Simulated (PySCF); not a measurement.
**C₄H₁₀O₂Si₂ (SMILES COC1=C(C)O[SiH2][SiH2]1): density, localisation and related maps**

Input

```
{"job": {"kind": "nmr", "xc": "PBE0", "basis": "pcSseg-1"}, "charge": 0, "multiplicity": 1}
C     -2.436935    -0.999444     0.011171
O     -1.563275     0.042592     0.347043
C     -0.271838    -0.075093    -0.138383
C      0.498800     1.027697    -0.142861
C      0.055238     2.385153     0.300487
O      1.795697     0.980354    -0.559319
Si     2.484213    -0.417469    -1.093050
Si     0.580629    -1.654239    -0.737332
H     -3.385667    -0.765222     0.492876
H     -2.072085    -1.965831     0.376038
H     -2.588262    -1.065029    -1.072135
H      0.639600     2.705995     1.162277
H      0.214568     3.107164    -0.499709
H     -0.996091     2.351831     0.567906
H      3.655244    -0.605076    -0.237666
H      2.911101    -0.133739    -2.462988
H     -0.117277    -2.225252    -1.898970
H      0.587583    -2.688073     0.308198
```

Run with:

```sh
OMP_NUM_THREADS=1 python probes_run.py task.json out
```

Geometry: GFN2-xTB.

Level of theory: PBE0/pcSseg-1, SCF density, gas phase, non-relativistic in PySCF.

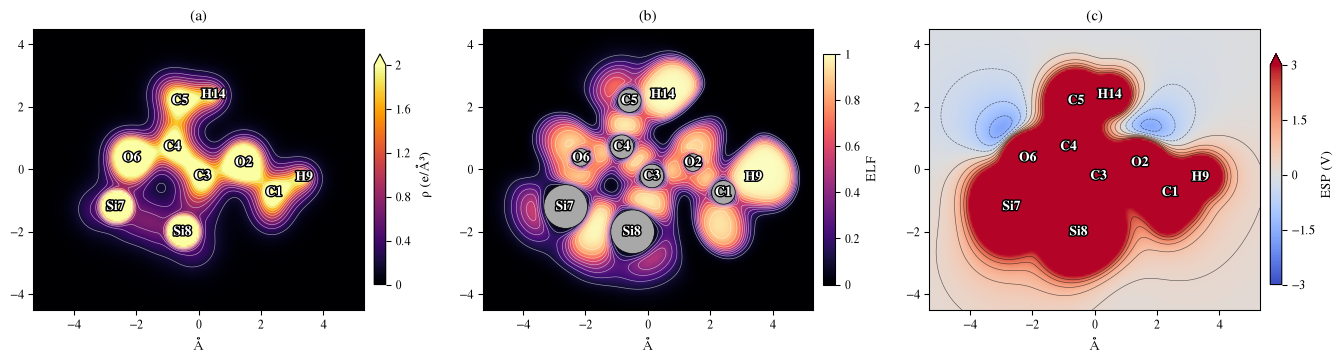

Figure 1. (a) electron density; (b) ELF; (c) molecular electrostatic potential on the plane of atoms C4, C5 and H14. Grey discs cover the atomic cores in the ELF map.

Question: Describe what can be read from this map.

Answer:
- The plane passes through C, O, Si and H nuclei.
- C–C (1.35 Å): the density is about 2.3 e/Å³ at the midpoint; the ELF peaks at about 0.95 between the atoms; a covalent bond.
- C–O (1.36 Å): ρ at the midpoint is about 2.2 e/Å³, with its minimum of 1.9 e/Å³ about 0.5 Å from C; the ELF peaks at about 0.90 between the atoms; a polar covalent bond.
- Si–O (1.65 Å): ρ is about 1.1 e/Å³ halfway; the ELF peaks at about 0.85 between the atoms (a shared but strongly polarised pair).
- C–Si (1.89 Å): the density is about 0.91 e/Å³ at the midpoint; the ELF peaks at about 0.95 between the atoms: a shared electron pair.
- Si–Si (2.30 Å): ρ at the midpoint is about 0.67 e/Å³; the ELF peaks at about 1 between the atoms, as expected for a covalent bond.
- The ELF also peaks beside O2 and O6, away from the bonds: lone-pair regions.
- In this plane, outside the dense part of the molecule, the potential is most negative (−1.7 V) near O6.

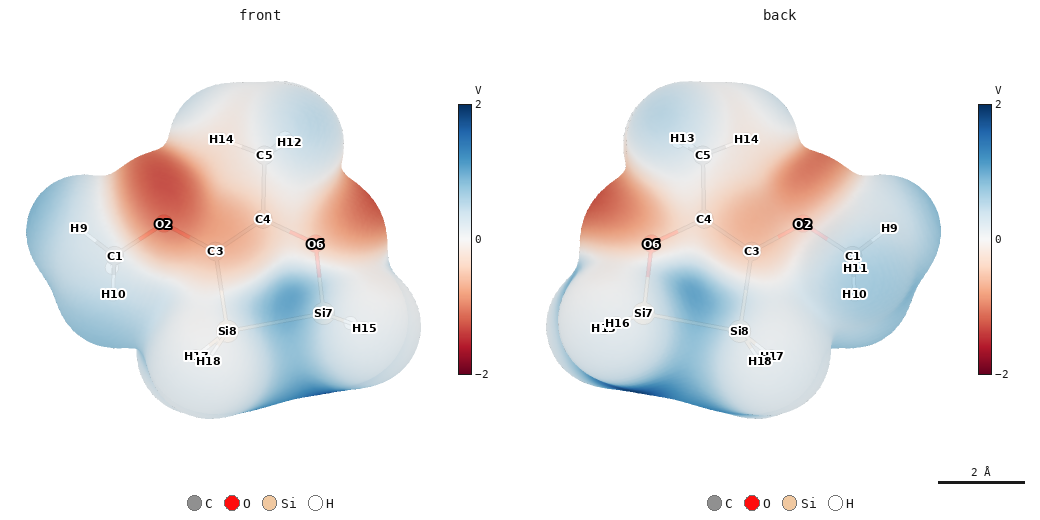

Figure 2. The molecular electrostatic potential painted on the density surface at 0.002 e/bohr³, seen from the front and from behind; red is negative and blue positive.

Question: Which sites attract a positive test charge, and which a negative one?

Answer: A positive charge is drawn to the negative regions and a negative charge to the positive ones. The most negative region (about −1.3 V) lies over O2 and O6, the most positive (about +1.7 V) over Si7.

Run time: the PBE0/pcSseg-1 NMR shielding run behind this (18 atoms in its input) took 81 s of wall time on one thread of Arm Neoverse N1, with a peak memory of 0.9 GiB. The host was shared with other jobs, which can slow a run.
